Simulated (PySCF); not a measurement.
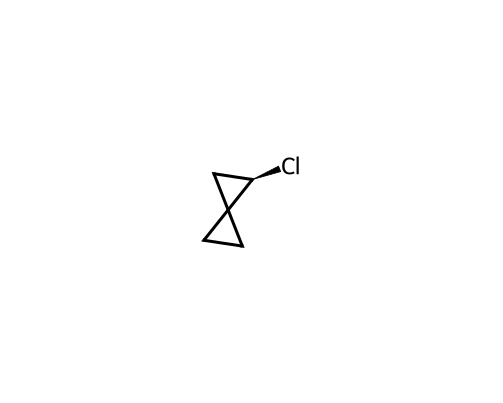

Source: calculation with PySCF.

A structural formula.

Question: Write the SMILES.

Answer: Cl[C@@H]1CC12CC2

Question: Give the formula, hydrogens included.

Answer: C5H7Cl.

Timing: the PBE0-D3(BJ)/def2-SVP geometry optimisation behind this (13 atoms in its input) took 46 s of wall time on one thread (processor not recorded).
